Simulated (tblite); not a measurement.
**Geometry relaxation of C4H8N2O2Si (part 1 of 4)**

System: C4H8N2O2Si.
Method: GFN2-xTB geometry optimisation, gas phase (tblite 0.8.0).

It belongs to a series of runs on one base structure; here: ring CH replaced by N.

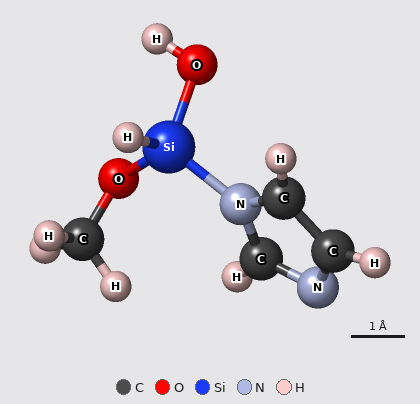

The structure as given in the input (ball-and-stick view, seen at a tilt).

## Results in brief

- outcome: converged
- total energy: −774.8501 eV
- hardware: 1 CPU thread, shared host
- wall time: 0.8 s
- peak memory: 0.18 GiB

## Input
```
{"job": {"kind": "relax", "xc": "GFN2-xTB", "basis": "xTB"}, "charge": 0, "multiplicity": 1}
C     -2.353000    -0.847300     0.355500
O     -2.005100     0.190900    -0.504300
Si    -0.635100     1.075800    -0.011600
O     -0.546100     2.469600    -1.057500
N      0.829900     0.061500    -0.161500
C      2.022900     0.420500     0.313100
C      2.904600    -0.611000    -0.002100
N      2.206700    -1.562500    -0.661800
C      0.929700    -1.153800    -0.770000
H     -2.509700    -0.546700     1.414400
H     -1.656600    -1.713000     0.339300
H     -3.359400    -1.210900     0.008000
H     -0.771600     1.577700     1.376800
H     -1.417300     2.885600    -1.078600
H      2.266900     1.354700     0.855100
H      3.947500    -0.673000     0.245200
H      0.138700    -1.706100    -1.253200
```

The first line tells a small driver script what to run in tblite; the rest is the geometry in Å.

Run as:
```bash
OMP_NUM_THREADS=1 python <driver script> task.json out
```

## The program's output
```
step      E/eV     max force
  0    -774.07829    3.153
  1    -774.54502    1.714
  2    -774.67174    0.751
  3    -774.72167    0.883
  4    -774.74646    0.372
  5    -774.75536    0.292
  6    -774.76489    0.316
  7    -774.77560    0.401
  8    -774.78670    0.373
  9    -774.79485    0.261
 10    -774.80077    0.219
 11    -774.80616    0.198
 12    -774.81164    0.245
 13    -774.81659    0.193
 14    -774.82074    0.134
 15    -774.82411    0.144
 16    -774.82721    0.159
 17    -774.82999    0.161
 18    -774.83215    0.128
 19    -774.83367    0.092
 20    -774.83482    0.097
 21    -774.83587    0.103
 22    -774.83679    0.084
 23    -774.83759    0.070
 24    -774.83836    0.089
 25    -774.83918    0.087
 26    -774.83994    0.074
 27    -774.84059    0.056
 28    -774.84117    0.058
 29    -774.84176    0.061
 30    -774.84237    0.063
 31    -774.84293    0.066
 32    -774.84349    0.058
 33    -774.84412    0.062
 34    -774.84479    0.079
 35    -774.84538    0.068
 36    -774.84584    0.054
 37    -774.84625    0.056
 38    -774.84664    0.049
 39    -774.84696    0.055
 40    -774.84719    0.043
 41    -774.84737    0.029
 42    -774.84755    0.033
 43    -774.84773    0.028
 44    -774.84785    0.029
 45    -774.84794    0.029
 46    -774.84804    0.032
 47    -774.84821    0.038
 48    -774.84842    0.039
 49    -774.84864    0.031
 50    -774.84879    0.030
 51    -774.84894    0.030
 52    -774.84912    0.039
 53    -774.84932    0.042
 54    -774.84947    0.054
 55    -774.84961    0.024
 56    -774.84972    0.022
 57    -774.84984    0.024
 58    -774.84991    0.024
 59    -774.84995    0.017
 60    -774.84998    0.014
 61    -774.85001    0.014
 62    -774.85004    0.013
 63    -774.85005    0.018
 64    -774.85006    0.009
```

## Trajectory as extended XYZ (Å, eV, eV/Å), 47 of the 65 frames kept, from step=0 to step=64
```
17
Properties=species:S:1:pos:R:3:forces:R:3 step=0 energy=-774.07829
C    -2.3530   -0.8473    0.3555   -1.5920  -1.1990   0.1800
O    -2.0051    0.1909   -0.5043    2.0750   1.0460   1.1120
Si   -0.6351    1.0758   -0.0116   -0.6070   1.1810  -1.8510
O    -0.5461    2.4696   -1.0575   -0.6840  -2.2040   1.7110
N     0.8299    0.0615   -0.1615   -2.9490   1.0600  -0.3510
C     2.0229    0.4205    0.3131    2.5890   0.0580   0.6830
C     2.9046   -0.6110   -0.0021   -1.3650   0.8770   0.1840
N     2.2067   -1.5625   -0.6618   -1.3310  -0.3780  -0.5220
C     0.9297   -1.1538   -0.7700    2.8220  -0.1910   0.6060
H    -2.5097   -0.5467    1.4144    0.3440   0.0790  -0.5820
H    -1.6566   -1.7130    0.3393   -0.2410   0.6130  -0.0670
H    -3.3594   -1.2109    0.0080    0.7890   0.1380   0.1730
H    -0.7716    1.5777    1.3768    0.1070  -0.3000  -0.4330
H    -1.4173    2.8856   -1.0786    0.5010  -0.0370  -0.2430
H     2.2669    1.3547    0.8551   -0.6270  -0.8670  -0.6170
H     3.9475   -0.6730    0.2452   -0.1460  -0.2100  -0.1910
H     0.1387   -1.7061   -1.2532    0.3150   0.3360   0.2080
17
Properties=species:S:1:pos:R:3:forces:R:3 step=1 energy=-774.54502
C    -2.3757   -0.8644    0.3581   -0.1670  -0.0390  -0.0120
O    -1.9755    0.2059   -0.4884    0.8920   0.0810   1.0460
Si   -0.6438    1.0927   -0.0380   -0.4140   0.6880  -0.6230
O    -0.5559    2.4381   -1.0330   -0.6240  -1.2840   0.9480
N     0.7878    0.0766   -0.1665    0.5230   0.5040   0.1880
C     2.0599    0.4214    0.3228   -0.9460  -0.0190  -0.2500
C     2.8851   -0.5985    0.0005    0.3990  -0.1240   0.1100
N     2.1876   -1.5680   -0.6693    0.4030  -0.3480  -0.0560
C     0.9700   -1.1565   -0.7613   -0.6650   0.3550  -0.0100
H    -2.5047   -0.5456    1.4061    0.1990   0.0440  -0.3710
H    -1.6601   -1.7043    0.3384   -0.2110   0.3930  -0.0670
H    -3.3481   -1.2090    0.0105    0.0120  -0.0510  -0.1660
H    -0.7701    1.5734    1.3706    0.1200  -0.2830  -0.5040
H    -1.4101    2.8850   -1.0821    0.4980  -0.0660  -0.2080
H     2.2580    1.3423    0.8463   -0.2560  -0.2140  -0.1890
H     3.9454   -0.6760    0.2425   -0.5820  -0.1740  -0.2800
H     0.1432   -1.7013   -1.2503    0.8180   0.5350   0.4430
17
Properties=species:S:1:pos:R:3:forces:R:3 step=3 energy=-774.72167
C    -2.3823   -0.8663    0.3582    0.0300   0.1000  -0.0330
O    -1.9438    0.2077   -0.4492   -0.0660  -0.2050   0.2880
Si   -0.6540    1.1076   -0.0510    0.2630  -0.5210   0.6630
O    -0.5785    2.3963   -1.0040    0.0270  -0.0370  -0.2200
N     0.7915    0.0945   -0.1655    0.0640   0.0770  -0.1440
C     2.0432    0.4179    0.3163   -0.0730   0.1150  -0.0080
C     2.8818   -0.6006    0.0015   -0.0630  -0.0930  -0.0160
N     2.1901   -1.5730   -0.6702   -0.0540   0.1390   0.1000
C     0.9701   -1.1411   -0.7547   -0.0700   0.2680   0.0640
H    -2.4971   -0.5435    1.3929    0.0290   0.0420   0.0450
H    -1.6676   -1.6898    0.3355   -0.0030   0.0100  -0.0490
H    -3.3481   -1.2106    0.0027   -0.0690   0.0230  -0.2240
H    -0.7648    1.5620    1.3504    0.1250  -0.1490  -0.1810
H    -1.3918    2.8838   -1.0913   -0.0130   0.1700  -0.2120
H     2.2460    1.3334    0.8381   -0.1830  -0.0380  -0.0810
H     3.9293   -0.6835    0.2329   -0.1480  -0.1300  -0.1200
H     0.1689   -1.6829   -1.2361    0.2030   0.2290   0.1290
17
Properties=species:S:1:pos:R:3:forces:R:3 step=4 energy=-774.74646
C    -2.3826   -0.8641    0.3576   -0.1260  -0.1220   0.0680
O    -1.9382    0.2033   -0.4336   -0.0820  -0.0010  -0.0100
Si   -0.6503    1.0989   -0.0385    0.1850  -0.2240   0.2330
O    -0.5832    2.3864   -1.0026    0.0540  -0.1400  -0.1370
N     0.7939    0.1001   -0.1686   -0.0150   0.0420  -0.1200
C     2.0377    0.4194    0.3144    0.2720  -0.0050   0.0060
C     2.8789   -0.6034    0.0012   -0.1630   0.1470   0.0650
N     2.1892   -1.5706   -0.6679   -0.2050   0.1000   0.0430
C     0.9693   -1.1312   -0.7514    0.1400   0.0750   0.0110
H    -2.4947   -0.5421    1.3909   -0.0360   0.0040   0.1310
H    -1.6694   -1.6862    0.3338    0.0290  -0.0900  -0.0290
H    -3.3499   -1.2105   -0.0043    0.0230   0.0730  -0.1620
H    -0.7608    1.5560    1.3415    0.1170  -0.0510   0.1480
H    -1.3877    2.8873   -1.0982   -0.0040   0.1100  -0.1740
H     2.2391    1.3306    0.8344   -0.1310   0.1070   0.0010
H     3.9226   -0.6882    0.2281    0.0030  -0.1180  -0.0640
H     0.1792   -1.6736   -1.2300   -0.0600   0.0920  -0.0120
17
Properties=species:S:1:pos:R:3:forces:R:3 step=6 energy=-774.76489
C    -2.3881   -0.8688    0.3614   -0.0150  -0.0610   0.0560
O    -1.9369    0.2010   -0.4224   -0.0210   0.0330  -0.0180
Si   -0.6417    1.0865   -0.0238   -0.1220   0.1480  -0.1440
O    -0.5874    2.3698   -1.0061   -0.0250  -0.1630  -0.0300
N     0.7984    0.1073   -0.1754    0.1120   0.0850   0.0120
C     2.0426    0.4238    0.3137    0.0440   0.0560  -0.0250
C     2.8743   -0.6009    0.0041    0.0500   0.0240   0.0330
N     2.1819   -1.5659   -0.6642    0.0740  -0.0420   0.0270
C     0.9707   -1.1209   -0.7503   -0.0800  -0.0160  -0.0820
H    -2.4954   -0.5418    1.3956   -0.0950  -0.0880   0.0730
H    -1.6701   -1.6883    0.3312   -0.0310  -0.0950   0.0090
H    -3.3507   -1.2070   -0.0177    0.0020   0.0450  -0.0790
H    -0.7514    1.5494    1.3455    0.1150  -0.0080   0.2940
H    -1.3810    2.8926   -1.1118    0.1340  -0.0620  -0.0980
H     2.2277    1.3349    0.8322   -0.0400   0.2050   0.0640
H     3.9170   -0.6978    0.2211    0.0770  -0.0920  -0.0130
H     0.1830   -1.6620   -1.2265   -0.1790   0.0310  -0.0800
17
Properties=species:S:1:pos:R:3:forces:R:3 step=7 energy=-774.77560
C    -2.3919   -0.8735    0.3655    0.0570   0.0220  -0.0040
O    -1.9378    0.2002   -0.4165    0.0280  -0.0030   0.0610
Si   -0.6384    1.0808   -0.0166   -0.2520   0.2700  -0.1560
O    -0.5900    2.3558   -1.0106   -0.0360  -0.1000  -0.0200
N     0.8039    0.1139   -0.1799    0.0810   0.0800   0.0420
C     2.0479    0.4288    0.3131   -0.1090   0.1530  -0.0080
C     2.8726   -0.5986    0.0068    0.1910  -0.0970  -0.0070
N     2.1787   -1.5634   -0.6608    0.1060  -0.0600   0.0080
C     0.9698   -1.1148   -0.7518   -0.0650  -0.0300  -0.0660
H    -2.4987   -0.5440    1.4013   -0.1150  -0.1490  -0.0080
H    -1.6711   -1.6927    0.3298   -0.0880  -0.0570   0.0360
H    -3.3513   -1.2033   -0.0289   -0.0020   0.0150  -0.0050
H    -0.7422    1.5450    1.3566    0.1130  -0.0280   0.2130
H    -1.3735    2.8948   -1.1234    0.1770  -0.1380  -0.0570
H     2.2192    1.3434    0.8325    0.0110   0.1540   0.0400
H     3.9158   -0.7065    0.2163    0.0810  -0.0640   0.0170
H     0.1800   -1.6538   -1.2267   -0.1780   0.0310  -0.0860
17
Properties=species:S:1:pos:R:3:forces:R:3 step=8 energy=-774.78670
C    -2.3955   -0.8785    0.3699    0.0740   0.0690  -0.0640
O    -1.9386    0.1989   -0.4084    0.0600  -0.0270   0.1210
Si   -0.6385    1.0781   -0.0092   -0.2470   0.2720  -0.0660
O    -0.5931    2.3386   -1.0171    0.0220  -0.0160  -0.0430
N     0.8104    0.1226   -0.1850   -0.0020   0.0800   0.0610
C     2.0530    0.4381    0.3126   -0.1050  -0.0150  -0.0770
C     2.8739   -0.5979    0.0098    0.0620  -0.0140  -0.0150
N     2.1753   -1.5610   -0.6568    0.1740  -0.0600   0.0020
C     0.9694   -1.1081   -0.7543   -0.1250  -0.0030  -0.0430
H    -2.5047   -0.5495    1.4077   -0.1270  -0.1970  -0.0840
H    -1.6739   -1.6989    0.3288   -0.1300  -0.0180   0.0600
H    -3.3518   -1.1987   -0.0418    0.0070  -0.0150   0.0770
H    -0.7292    1.5391    1.3727    0.1020  -0.0520   0.0770
H    -1.3621    2.8951   -1.1381    0.1370  -0.1500  -0.0320
H     2.2094    1.3556    0.8333    0.0700   0.1080   0.0190
H     3.9158   -0.7179    0.2111    0.1230  -0.0350   0.0570
H     0.1733   -1.6436   -1.2285   -0.0940   0.0730  -0.0480
17
Properties=species:S:1:pos:R:3:forces:R:3 step=10 energy=-774.80077
C    -2.3988   -0.8831    0.3724   -0.0120   0.0090  -0.0550
O    -1.9375    0.1966   -0.3930    0.0390   0.0190   0.0790
Si   -0.6464    1.0845    0.0010    0.0570   0.0310   0.1120
O    -0.5929    2.3167   -1.0297    0.1340   0.0840  -0.0940
N     0.8154    0.1364   -0.1900   -0.1070  -0.0020   0.0270
C     2.0575    0.4497    0.3094   -0.0170  -0.0600  -0.0370
C     2.8771   -0.5960    0.0131   -0.0570   0.0650  -0.0220
N     2.1740   -1.5582   -0.6520    0.0050   0.0550  -0.0190
C     0.9672   -1.0991   -0.7579   -0.0490   0.0520   0.0350
H    -2.5192   -0.5667    1.4123   -0.1160  -0.1730  -0.0690
H    -1.6837   -1.7083    0.3306   -0.0890  -0.0180   0.0510
H    -3.3516   -1.1936   -0.0541   -0.0220  -0.0500   0.0980
H    -0.7072    1.5288    1.3963    0.0600  -0.0380  -0.0690
H    -1.3433    2.8899   -1.1596   -0.0080  -0.0460  -0.0450
H     2.2005    1.3741    0.8335    0.1110  -0.0820  -0.0820
H     3.9212   -0.7337    0.2076    0.0140   0.0380   0.0730
H     0.1605   -1.6261   -1.2330    0.0570   0.1180   0.0160
17
Properties=species:S:1:pos:R:3:forces:R:3 step=11 energy=-774.80616
C    -2.3997   -0.8841    0.3715   -0.0620  -0.0440  -0.0150
O    -1.9356    0.1965   -0.3857    0.0120   0.0550   0.0320
Si   -0.6493    1.0897    0.0058    0.1730  -0.0510   0.0820
O    -0.5892    2.3117   -1.0361    0.1470   0.0570  -0.0560
N     0.8142    0.1409   -0.1904   -0.0580  -0.0360   0.0200
C     2.0575    0.4526    0.3073    0.0190  -0.0390   0.0010
C     2.8782   -0.5943    0.0134   -0.0620   0.0650  -0.0220
N     2.1740   -1.5561   -0.6512   -0.1150   0.0970  -0.0350
C     0.9655   -1.0952   -0.7583    0.0490   0.0590   0.0660
H    -2.5277   -0.5780    1.4114   -0.1010  -0.1170   0.0010
H    -1.6900   -1.7119    0.3330   -0.0330  -0.0440   0.0230
H    -3.3519   -1.1933   -0.0547   -0.0540  -0.0540   0.0480
H    -0.6981    1.5244    1.4028    0.0400  -0.0020  -0.0590
H    -1.3367    2.8860   -1.1676   -0.0550   0.0040  -0.0610
H     2.2012    1.3784    0.8316    0.1090  -0.1160  -0.1000
H     3.9238   -0.7378    0.2088   -0.0740   0.0710   0.0610
H     0.1568   -1.6174   -1.2346    0.0640   0.0940   0.0140
17
Properties=species:S:1:pos:R:3:forces:R:3 step=13 energy=-774.81659
C    -2.4051   -0.8888    0.3695   -0.0850  -0.0800   0.0580
O    -1.9311    0.1995   -0.3683   -0.0400   0.0400   0.0170
Si   -0.6462    1.0987    0.0165    0.1520  -0.0870  -0.0810
O    -0.5756    2.3037   -1.0498    0.0360   0.0140   0.0700
N     0.8118    0.1489   -0.1890    0.0730  -0.0030   0.0420
C     2.0569    0.4571    0.3035    0.0810  -0.0040   0.0540
C     2.8781   -0.5888    0.0124   -0.0560   0.0070  -0.0300
N     2.1693   -1.5478   -0.6518   -0.0530   0.0140  -0.0490
C     0.9629   -1.0842   -0.7560    0.0070   0.0200   0.0120
H    -2.5504   -0.6066    1.4107   -0.0570   0.0040   0.1090
H    -1.7038   -1.7220    0.3383    0.0450  -0.0560  -0.0450
H    -3.3569   -1.1961   -0.0549   -0.0820  -0.0340  -0.0800
H    -0.6776    1.5163    1.4135    0.0120   0.0790   0.0040
H    -1.3245    2.8771   -1.1873   -0.0050  -0.0140  -0.0600
H     2.2091    1.3813    0.8223    0.1000  -0.0200  -0.0390
H     3.9232   -0.7413    0.2145   -0.1410   0.1040   0.0320
H     0.1528   -1.5949   -1.2373    0.0150   0.0160  -0.0130
17
Properties=species:S:1:pos:R:3:forces:R:3 step=14 energy=-774.82074
C    -2.4095   -0.8926    0.3700   -0.0600  -0.0560   0.0670
O    -1.9299    0.2016   -0.3594   -0.0500  -0.0060   0.0510
Si   -0.6410    1.1002    0.0198    0.0220  -0.0520  -0.0950
O    -0.5689    2.3003   -1.0542   -0.0210   0.0130   0.1050
N     0.8128    0.1526   -0.1874    0.1010   0.0140   0.0390
C     2.0582    0.4590    0.3029    0.0580   0.0130   0.0540
C     2.8765   -0.5864    0.0112   -0.0170  -0.0450  -0.0330
N     2.1662   -1.5437   -0.6532    0.0110  -0.0440  -0.0500
C     0.9615   -1.0783   -0.7547   -0.0170  -0.0070  -0.0240
H    -2.5620   -0.6193    1.4131   -0.0360   0.0280   0.0940
H    -1.7090   -1.7278    0.3395    0.0340  -0.0230  -0.0610
H    -3.3613   -1.1982   -0.0573   -0.0510  -0.0130  -0.1030
H    -0.6679    1.5145    1.4180    0.0070   0.0950  -0.0050
H    -1.3189    2.8727   -1.1978    0.0370  -0.0480  -0.0460
H     2.2149    1.3822    0.8172    0.1020   0.0550   0.0110
H     3.9193   -0.7405    0.2177   -0.0930   0.0930   0.0250
H     0.1518   -1.5841   -1.2385   -0.0280  -0.0180  -0.0290
17
Properties=species:S:1:pos:R:3:forces:R:3 step=15 energy=-774.82411
C    -2.4141   -0.8967    0.3717   -0.0300  -0.0240   0.0560
O    -1.9302    0.2029   -0.3514   -0.0480  -0.0470   0.0840
Si   -0.6363    1.0999    0.0212   -0.0960  -0.0060  -0.0570
O    -0.5638    2.2983   -1.0559   -0.0230  -0.0130   0.1210
N     0.8154    0.1556   -0.1855    0.0780   0.0180   0.0220
C     2.0606    0.4607    0.3035    0.0230   0.0180   0.0390
C     2.8747   -0.5852    0.0096    0.0180  -0.0740  -0.0280
N     2.1638   -1.5412   -0.6552    0.0430  -0.0690  -0.0430
C     0.9602   -1.0738   -0.7540   -0.0120  -0.0220  -0.0440
H    -2.5719   -0.6287    1.4168   -0.0210   0.0260   0.0500
H    -1.7124   -1.7328    0.3392    0.0010   0.0170  -0.0590
H    -3.3657   -1.2001   -0.0612   -0.0060   0.0060  -0.0930
H    -0.6602    1.5149    1.4213    0.0050   0.0940  -0.0370
H    -1.3139    2.8684   -1.2071    0.0310  -0.0480  -0.0390
H     2.2216    1.3839    0.8133    0.1010   0.0930   0.0420
H     3.9145   -0.7380    0.2207   -0.0110   0.0630   0.0210
H     0.1506   -1.5759   -1.2401   -0.0530  -0.0320  -0.0340
17
Properties=species:S:1:pos:R:3:forces:R:3 step=17 energy=-774.82999
C    -2.4240   -0.9050    0.3773    0.0020   0.0210   0.0050
O    -1.9338    0.2026   -0.3338   -0.0370  -0.0490   0.0710
Si   -0.6335    1.0977    0.0229   -0.1390   0.0030   0.0820
O    -0.5559    2.2952   -1.0524   -0.0130  -0.0150   0.0700
N     0.8218    0.1610   -0.1819   -0.0430   0.0010  -0.0270
C     2.0668    0.4636    0.3068   -0.0230  -0.0070  -0.0120
C     2.8723   -0.5866    0.0057    0.0490  -0.0280   0.0130
N     2.1611   -1.5402   -0.6611    0.0350  -0.0210  -0.0040
C     0.9585   -1.0676   -0.7553    0.0130  -0.0090  -0.0410
H    -2.5893   -0.6431    1.4251   -0.0090  -0.0160  -0.0330
H    -1.7184   -1.7396    0.3355   -0.0510   0.0520  -0.0180
H    -3.3724   -1.2028   -0.0722    0.0580   0.0230  -0.0270
H    -0.6474    1.5215    1.4231   -0.0050   0.0790  -0.0730
H    -1.3051    2.8590   -1.2246   -0.0030  -0.0300  -0.0310
H     2.2390    1.3909    0.8090    0.0660   0.0210   0.0270
H     3.9075   -0.7304    0.2272    0.1270  -0.0170   0.0040
H     0.1458   -1.5641   -1.2443   -0.0270  -0.0090  -0.0070
17
Properties=species:S:1:pos:R:3:forces:R:3 step=18 energy=-774.83215
C    -2.4280   -0.9079    0.3799   -0.0010   0.0220  -0.0130
O    -1.9363    0.2013   -0.3254   -0.0330  -0.0070   0.0270
Si   -0.6358    1.0969    0.0249   -0.0660  -0.0190   0.1040
O    -0.5533    2.2938   -1.0487   -0.0210  -0.0010   0.0340
N     0.8233    0.1630   -0.1811   -0.0620  -0.0110  -0.0340
C     2.0691    0.4645    0.3080   -0.0240  -0.0220  -0.0300
C     2.8724   -0.5878    0.0044    0.0440   0.0160   0.0330
N     2.1609   -1.5406   -0.6637    0.0120   0.0250   0.0170
C     0.9584   -1.0657   -0.7569    0.0260   0.0060  -0.0230
H    -2.5962   -0.6488    1.4279   -0.0130  -0.0320  -0.0350
H    -1.7217   -1.7409    0.3335   -0.0430   0.0320   0.0040
H    -3.3736   -1.2033   -0.0773    0.0490   0.0180  -0.0040
H    -0.6429    1.5265    1.4219   -0.0130   0.0790  -0.0440
H    -1.3018    2.8545   -1.2321   -0.0130  -0.0230  -0.0280
H     2.2478    1.3940    0.8080    0.0350  -0.0460  -0.0020
H     3.9077   -0.7274    0.2298    0.1200  -0.0410  -0.0140
H     0.1432   -1.5601   -1.2463    0.0030   0.0050   0.0090
17
Properties=species:S:1:pos:R:3:forces:R:3 step=19 energy=-774.83367
C    -2.4309   -0.9096    0.3814   -0.0060   0.0140  -0.0180
O    -1.9386    0.2005   -0.3190   -0.0290   0.0350  -0.0130
Si   -0.6387    1.0961    0.0280    0.0120  -0.0220   0.0700
O    -0.5520    2.2928   -1.0454   -0.0150  -0.0150   0.0250
N     0.8233    0.1643   -0.1810   -0.0430  -0.0130  -0.0240
C     2.0701    0.4648    0.3082   -0.0100  -0.0200  -0.0290
C     2.8736   -0.5884    0.0042    0.0280   0.0360   0.0340
N     2.1612   -1.5404   -0.6652    0.0070   0.0470   0.0260
C     0.9586   -1.0642   -0.7585    0.0250   0.0130  -0.0070
H    -2.6015   -0.6535    1.4291   -0.0190  -0.0350  -0.0180
H    -1.7249   -1.7414    0.3321   -0.0210   0.0030   0.0160
H    -3.3737   -1.2033   -0.0810    0.0180   0.0080   0.0000
H    -0.6398    1.5315    1.4205   -0.0200   0.0820   0.0030
H    -1.2996    2.8508   -1.2379   -0.0340  -0.0070  -0.0300
H     2.2546    1.3953    0.8072    0.0050  -0.0880  -0.0220
H     3.9100   -0.7262    0.2315    0.0730  -0.0470  -0.0310
H     0.1414   -1.5571   -1.2475    0.0280   0.0090   0.0170
```

Hardware: one thread of Arm Neoverse N1. The machine was shared with other jobs.
